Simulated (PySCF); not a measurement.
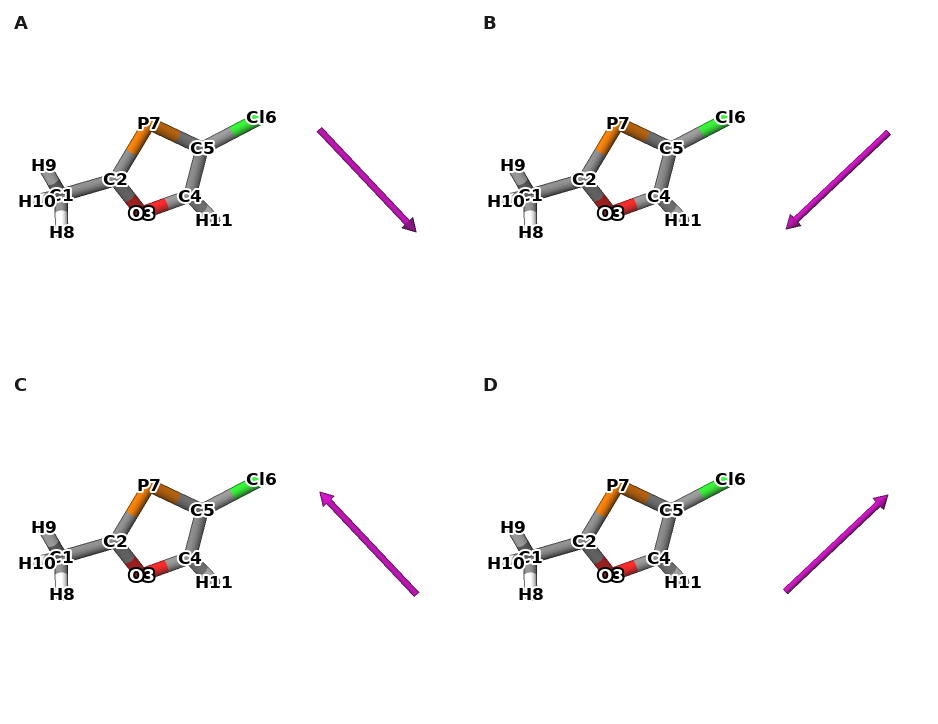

The same molecule four times, each with an arrow. The geometry was computed by an optimisation with GFN2-xTB. No frequency run is at hand to confirm it as a minimum. Method: B3LYP/pcJ-1, gas phase (PySCF 2.14.0).

Question: Which arrow points along the dipole moment, from the negative to the positive end?

Answer: B. The dipole moment is 2.18 D; it points from the side of Cl6 to the side of H8, H10 (the outermost atoms at the two ends).

The geometry is semi-empirical. Around P such bond lengths and angles can be off by a tenth of an ångström or more and by several degrees, and values that hang on the shape move with them.

Timing: the B3LYP/pcJ-1 indirect spin-spin coupling run behind this (11 atoms in its input) took 91 s on one thread (processor not recorded).
